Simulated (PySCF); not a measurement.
# C2H6B2N, doublet, SMILES `BN(B)[C]=C`: electronic structure

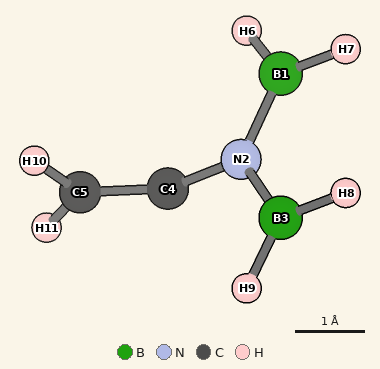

The molecule, with its atoms numbered as below. No frequency check shows the geometry to be a minimum.

Cartesian coordinates (Å):

```
B1      -1.2131   -1.2571    0.0415
N2      -0.5282   -0.0002   -0.0502
B3      -1.2123    1.2575    0.0416
C4       0.7829   -0.0001   -0.3146
C5       1.9939   -0.0004    0.1382
H6      -0.6015   -2.2473   -0.0883
H7      -2.3613   -1.2543    0.2464
H8      -2.3605    1.2555    0.2465
H9      -0.6001    2.2474   -0.0881
H10      2.2393   -0.0008    1.2010
H11      2.8467    0.0010   -0.5230
```

### 1. Bonding charge

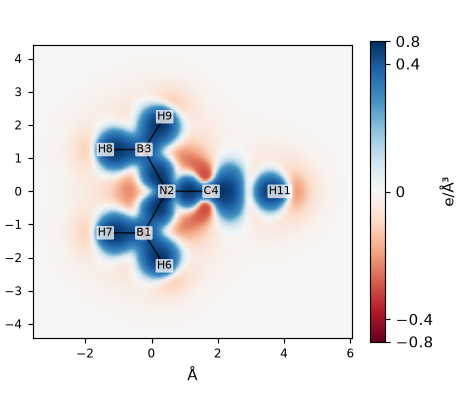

Deformation density (molecule less spherical, spin-averaged free atoms) in a plane through 9 of the atoms; colour scale in e/Å³, logarithmic beyond ±0.1; blue: gain, red: loss.

Computed with PySCF, HF/6-311+G**, geometry: GFN2-xTB. The stability of the open-shell solution wasn't checked. GFN2-xTB doesn't know the spin state, so this open-shell geometry is rough.

**How much density has each bond in this plane gained at its critical point, relative to the free atoms?**

N2–C4: +0.52 e/Å³ at the bond critical point (bond length 1.34 Å). B3–H8 and B1–H7: +0.52 e/Å³ at the bond critical point (bond length 1.17 Å). B3–H9 and B1–H6: +0.51 e/Å³ at the bond critical point (bond length 1.17 Å). B1–N2: +0.37 e/Å³ at the bond critical point (bond length 1.43 Å). N2–B3: +0.37 e/Å³ at the bond critical point (bond length 1.44 Å). In all, 3.0 electrons gather in the regions of gain relative to the promolecule.

**Where do the Hirshfeld charges lie?**

The highest Hirshfeld charge is on B1 and B3 (+0.26 e), the lowest on N2 (−0.28 e).

```csv
atom,charge (e)
B1,+0.26
N2,−0.28
B3,+0.26
C4,+0.02
C5,−0.11
H6,−0.06
H7,−0.06
H8,−0.06
H9,−0.06
H10,+0.05
H11,+0.06
```

### 2. Bond critical points

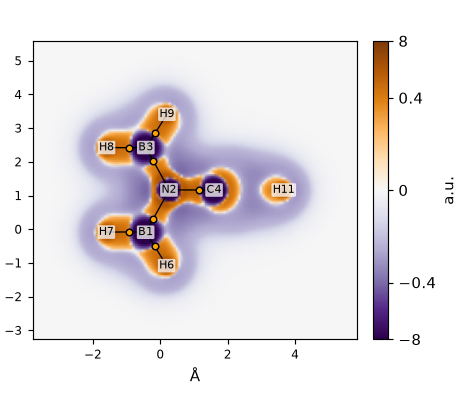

Negative Laplacian of the density (−∇²ρ) in a plane through 9 of the atoms (orange positive, purple negative, colour scale in a.u., logarithmic beyond ±0.04), with bond paths and bond critical points (dots).

**Sort the bonds in the plane by the sign of ∇²ρ at their critical points.**

Concentrated (∇²ρ < 0): N2–C4 (−0.79 a.u.); B3–H8 and B1–H7 (−0.19 a.u.); B3–H9 and B1–H6 (−0.20 a.u.). Depleted (∇²ρ > 0): B1–N2 (+0.62 a.u., H = −0.164); N2–B3 (+0.62 a.u., H = −0.164). A positive Laplacian with clearly negative H marks a strongly polar covalent bond, whose critical point lies close to the core of the less electronegative atom.

**Where along B1–N2 does the critical point lie?**

0.46 Å from B1 and 0.97 Å from N2.

### 3. Electrostatic potential

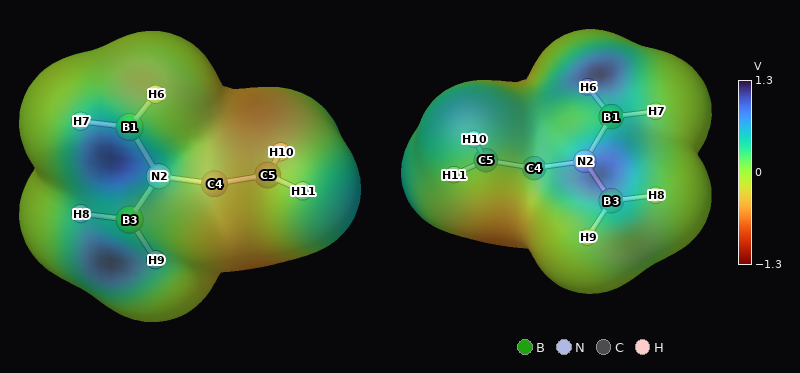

Electrostatic potential on the surface of electron density 0.001 a.u. (back view left, front view right).

**Where are the extremes of the potential on the surface?**

Highest: 1.21 V, over B3, off the plane of its three bonds (1.7 Å), and at like points elsewhere. Further maxima include 0.62 V, 1.3 Å from H11. Lowest: −0.61 V, off the C4–C5 bond (2.2 Å from its atoms), and at like points elsewhere. Further minima include −0.12 V, 1.5 Å from H6, and at like points elsewhere. The surface is sampled at points, so like sites can differ by a few per cent and only the strongest of them is named.

**What volume does the surface enclose, and what is the dipole moment?**

About 117 Å³; the dipole moment is 0.4 D.

### 4. Spin density

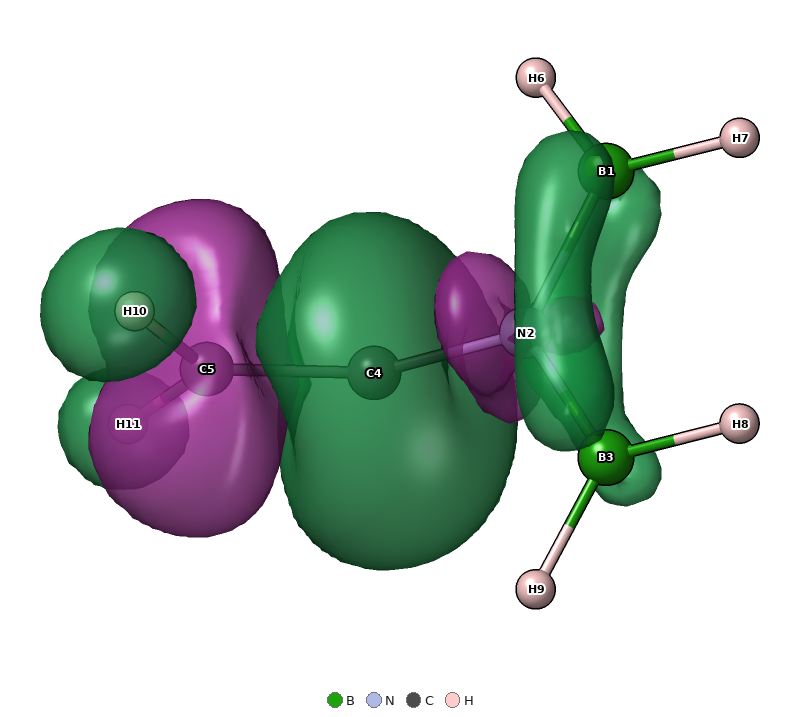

Spin density ρα − ρβ at ±0.02 e/Å³ (green: excess α, purple: excess β).

**How is the spin shared among the atoms?**

Hirshfeld spin populations: C4 +0.91, N2 +0.08 and B1 and B3 +0.06. Spin polarisation leaves negative spin on C5 (−0.18). ⟨S²⟩ = 0.89, against 0.75 for a pure state. The picture also shows regions of β spin from spin polarisation; the Hirshfeld sums, whose atoms overlap, net them against the α spin of neighbours.

### 5. Removing or adding an electron

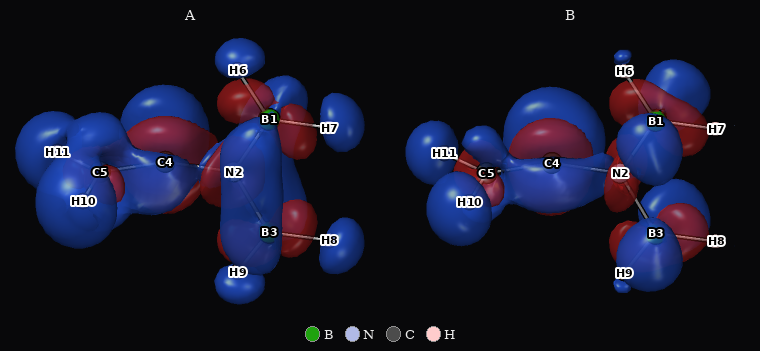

The two Fukui functions at ±0.015 e/Å³ (blue positive, red negative).

Method: BP86/6-31+G*; geometry: GFN2-xTB; program: PySCF. GFN2-xTB doesn't know the spin state, so this open-shell geometry is rough.

**Which panel is f⁻ (electron removed) and which f⁺ (electron added)?**

A is f⁻, B is f⁺. f⁻ (Hirshfeld-condensed) is largest on C4 (0.23) and C5 (0.14); the vertical ionisation energy is 7.84 eV (to the singlet cation, which needn't be its lowest state). f⁺ (Hirshfeld-condensed) is largest on C4 (0.19), B1 and B3 (0.18 each) and C5 (0.12); the vertical electron affinity is 0.75 eV (to the singlet anion, which needn't be its lowest state; the anion's highest orbital has positive energy, so this value and f⁺ depend on the basis).

Of two timed runs behind this (inputs of 11 atoms), the shorter took 5.8 s of wall time and the longer 50 s, on one thread of Arm Neoverse V1. The hosts were shared with other jobs, which can slow a run.
